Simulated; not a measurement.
A series of calculations on C3H8OSi

Part 1: Relaxation

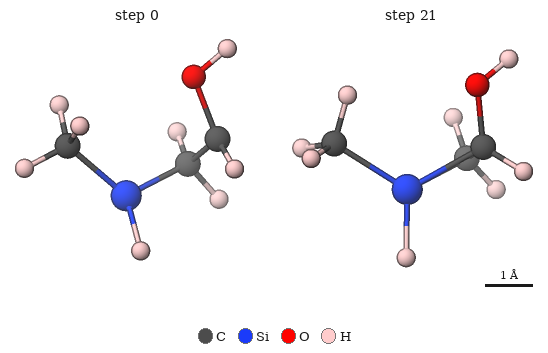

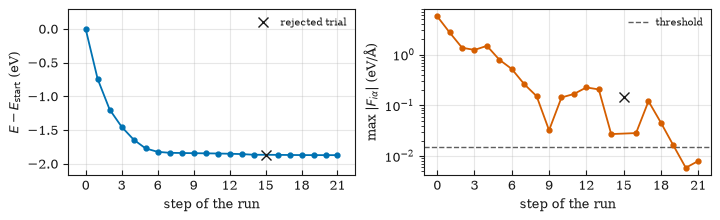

First and last geometry of a relaxation of C$_{3}$H$_{8}$OSi, with the history of the run. A ball-and-stick model, seen at a tilt.

The run was meant to prepare an end point of a later path (torsion) calculation, from a guessed geometry; whether the relaxed structure still is that end point isn't judged here.

Theory: RKS PBE0-D4/6-31G.

Input file:
```yaml
crystal:
  periodic: [false, false, false]
  atoms:
    - { symbol: C, position_ang: [-1.8124, -0.3176, 0.0178] }
    - { symbol: Si, position_ang: [-0.2839, -0.857, 0.7789] }
    - { symbol: C, position_ang: [1.2014, -0.7778, -0.1408] }
    - { symbol: C, position_ang: [1.2978, 0.6903, -0.0226] }
    - { symbol: O, position_ang: [0.5467, 1.3862, -1.0945] }
    - { symbol: H, position_ang: [-1.9937, 0.8217, 0.1325] }
    - { symbol: H, position_ang: [-1.8536, -0.4884, -1.0623] }
    - { symbol: H, position_ang: [-2.684, -0.752, 0.456] }
    - { symbol: H, position_ang: [-0.1927, -0.5387, 2.2731] }
    - { symbol: H, position_ang: [2.0892, -1.2723, 0.3662] }
    - { symbol: H, position_ang: [1.1902, -1.1761, -1.1226] }
    - { symbol: H, position_ang: [1.4196, 1.1855, 0.9453] }
    - { symbol: H, position_ang: [1.0957, 2.0614, -1.5122] }
basis:
  gaussian: { orbitals: "6-31G" }
hamiltonian:
  xc: pbe0
  dispersion: d4
relax:
  f_tol: 0.015
  max_steps: 40
```

Launched with:
```bash
dft run input.yaml --threads 1 --pin off --max-ram 2048MiB --backend cpu --events-out ev --progress --plain --runs-dir out
```

**Read the history and describe the run.**

It converged. After 20 accepted moves (21 points after the start) the energy has fallen by 1.871 eV. The largest force component goes from 5.7 to 0.008 eV/Å. The line search rejected the trial step at point 15 of the run, counted from 0. The largest moves after the best rigid fit, 1.18 Å, are those of H6 and H7. Largest moves by element: H 1.18 Å, O 0.48 Å, Si 0.40 Å, C 0.37 Å. Some distances before and after: Si2–C4 2.353 → 1.902 Å, Si2–C3 1.749 → 1.909 Å, C1–Si2 1.791 → 1.894 Å, C1–H6 1.159 → 1.094 Å. Among the angles between lasting bonds that change: Si2–C3–C4 93.3° → 66.0°, H10–C3–H11 105.0° → 113.3°, C4–C3–H10 110.3° → 117.5°. Cost: 87 s on 1 thread of AMD EPYC 7R13 Processor (Zen 3), with other jobs on the host, peak memory 0.16 GiB.

Part 2: Relaxation

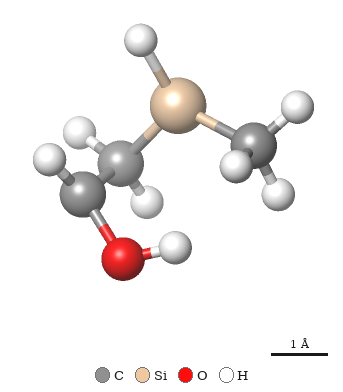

Starting structure of C$_{3}$H$_{8}$OSi. The picture is a ball-and-stick view, seen at a tilt.

The run was meant to prepare an end point of a later path (torsion) calculation, from a guessed geometry; whether the relaxed structure still is that end point isn't judged here.

Method: RKS PBE0-D4/6-31G.

Input
```yaml
crystal:
  periodic: [false, false, false]
  atoms:
    - { symbol: C, position_ang: [-1.8124, -0.3176, 0.0178] }
    - { symbol: Si, position_ang: [-0.2839, -0.857, 0.7789] }
    - { symbol: C, position_ang: [1.2014, -0.7778, -0.1408] }
    - { symbol: C, position_ang: [1.2978, 0.6903, -0.0226] }
    - { symbol: O, position_ang: [0.5467, 1.3862, -1.0945] }
    - { symbol: H, position_ang: [-1.9937, 0.8217, 0.1325] }
    - { symbol: H, position_ang: [-1.8536, -0.4884, -1.0623] }
    - { symbol: H, position_ang: [-2.684, -0.752, 0.456] }
    - { symbol: H, position_ang: [-0.1927, -0.5387, 2.2731] }
    - { symbol: H, position_ang: [2.0892, -1.2723, 0.3662] }
    - { symbol: H, position_ang: [1.1902, -1.1761, -1.1226] }
    - { symbol: H, position_ang: [1.4196, 1.1855, 0.9453] }
    - { symbol: H, position_ang: [-0.3477, 1.03102, -1.16973] }
basis:
  gaussian: { orbitals: "6-31G" }
hamiltonian:
  xc: pbe0
  dispersion: d4
relax:
  f_tol: 0.015
  max_steps: 40
```

Command:
```bash
dft run input.yaml --threads 1 --pin off --max-ram 2048MiB --backend cpu --events-out ev --progress --plain --runs-dir out
```

### Predict the outcome.

H13 moves most after the best rigid fit: 1.21 Å. Largest moves by element: H 1.21 Å, Si 0.56 Å, O 0.39 Å, C 0.24 Å. Near-neighbour distances that change, for instance: Si2–C4 2.353 → 1.925 Å, Si2–C3 1.749 → 1.906 Å, C1–Si2 1.791 → 1.897 Å, C1–H6 1.159 → 1.094 Å. Among the angles between lasting bonds that change: Si2–C3–C4 93.3° → 67.3°, H10–C3–H11 105.0° → 113.4°, C4–C3–H10 110.3° → 117.4°. After 19 geometry steps the energy has fallen by 49.0 kcal/mol. The largest force component goes from 5.8 to 0.0063 eV/Å.

Step by step:

```tsv
step	E − E(0), kcal/mol	largest force component, eV/Å
0	0.00	5.7862
1	-21.64	2.9548
2	-30.90	1.3881
3	-36.25	1.1037
4	-41.02	1.2795
5	-44.27	0.9182
6	-46.06	0.4710
7	-47.28	0.4122
8	-47.51	0.9805
9	-48.17	0.2221
10	-48.27	0.2183
11	-48.57	0.1781
12	-48.77	0.1259
13	-48.89	0.2997
14	-48.97	0.1708
15	-49.02	0.0556
16	-49.03	0.0567
17	-49.04	0.0243
18	-49.04	0.0228
19	-49.04	0.0063
```

The structure at the end:

```xyz
13

C    -2.0227   -0.4131    0.0723
Si   -0.3278   -0.3158    0.9192
C     1.1908   -0.9086   -0.0679
C     1.0689    0.6087   -0.0301
O     0.7807    1.1643   -1.3179
H    -2.7358    0.2773    0.5323
H    -1.8913   -0.1354   -0.9784
H    -2.4362   -1.4246    0.1170
H    -0.2731   -0.3825    2.4145
H     2.0455   -1.3538    0.4345
H     0.9891   -1.3432   -1.0448
H     1.8493    1.1352    0.5214
H     0.3396    2.0264   -1.2147
```

After the run, drawn alike:

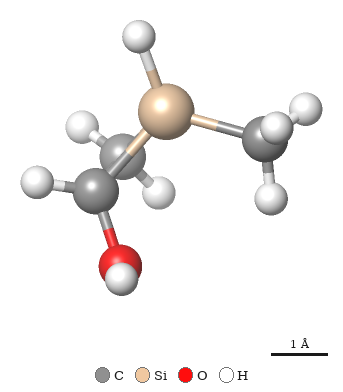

Part 3: Path

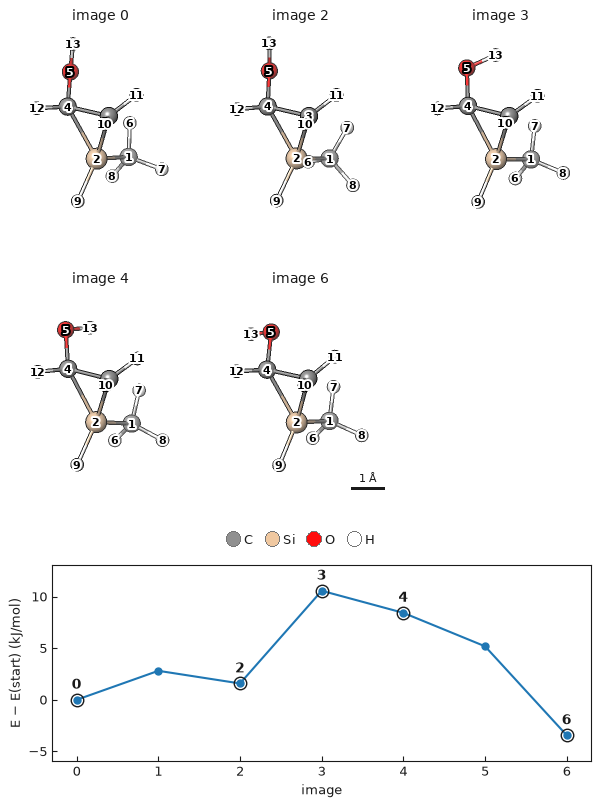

A nudged-elastic-band calculation for C3H8OSi. Images are numbered from 0 (start) to 6 (end). A ball-and-stick model, seen from a free direction.

Computed with an electronic-structure code, RKS PBE0-D4/6-31G. Settings: 5 movable images; climbing image; force threshold 0.03 eV/Å; iteration limit 60; starting path through a guess of the saddle point.

> Describe the mechanism and the energy profile.

The highest point, image 3, lies 10.6 kJ/mol above the start and 14.0 kJ/mol above the end; the end is at −3.4 kJ/mol relative to the start. The profile has 2 maxima (images 1, 3) with a dip at image 2 (+1.6 kJ/mol), so the process runs in steps. The path has more than one stage, and so few images may leave a stage unresolved. No bond forms or breaks between the ends. Among the angles between lasting bonds that change up to the highest image: Si2–C4–O5 114.8° → 123.0°, O5–C4–H12 114.4° → 109.1°. The band converged in 23 iterations. The largest component of the band force went from 120 to 0.022 eV/Å. The climbing image converged on the top of the path. Its vibrational analysis gives one imaginary mode (259i cm⁻¹), as a transition state must have.

Cost: 6.6 min on 1 thread of AMD EPYC 7R13 Processor (Zen 3), with other jobs on the host, peak memory 0.17 GiB.
